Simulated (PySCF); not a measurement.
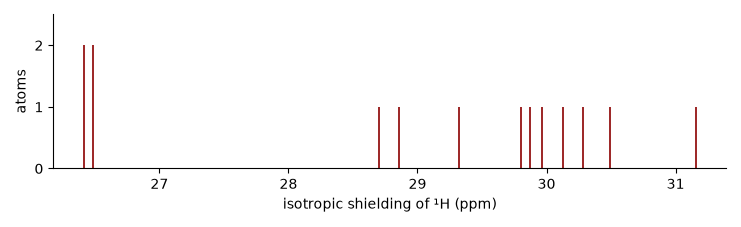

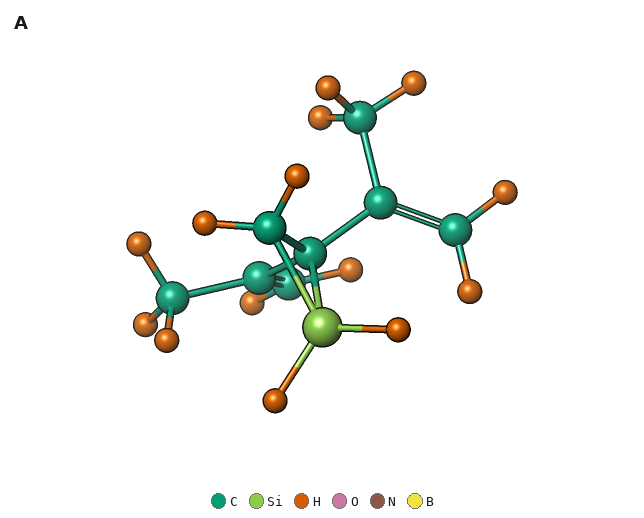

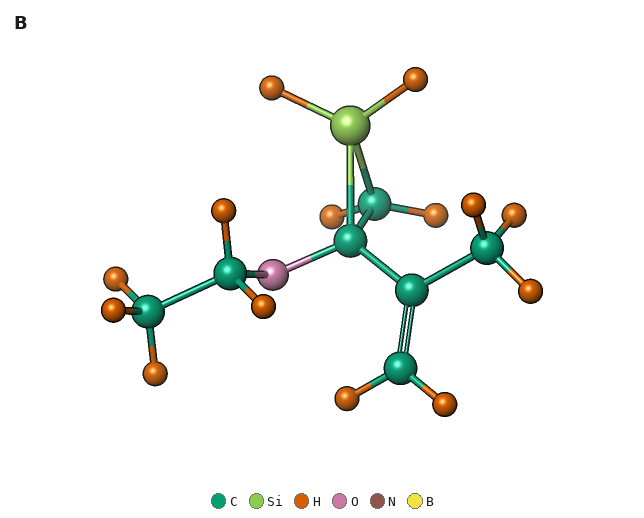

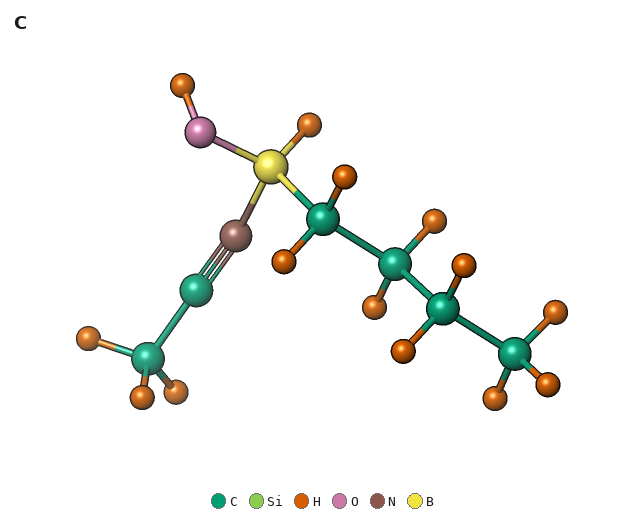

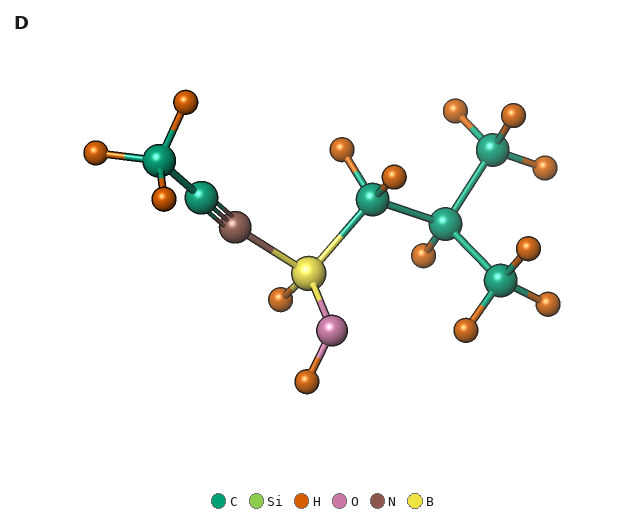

The sticks are computed shieldings of one of the molecules, for one fixed geometry (GFN2-xTB) with near-equal lines merged to their mean. Low shielding means a high chemical shift. Method: GIAO PBE0/pcSseg-1 NMR shielding, non-relativistic, gas phase (PySCF 2.14.0).

> Which molecule gives this pattern?

A, `C=C(C)C1(C(=C)C)C[SiH2]1`. Its 14 H atoms give lines at 26.41 (2 atoms), 26.49 (2 atoms), 28.71, 28.85, 29.32, 29.80, 29.87, 29.96, 30.12, 30.29, 30.49, 31.16 ppm.

The geometry is semi-empirical. Around B, Si such bond lengths and angles can be off by a tenth of an ångström or more and by several degrees, and values that hang on the shape move with them.

Time and hardware: 4 timed runs behind this (PBE0/pcSseg-1 NMR shielding; inputs of 23 atoms) took 95 s to 1.7 min of wall time each, on one thread of Arm Neoverse N1. The hosts were shared, so the times are rough.
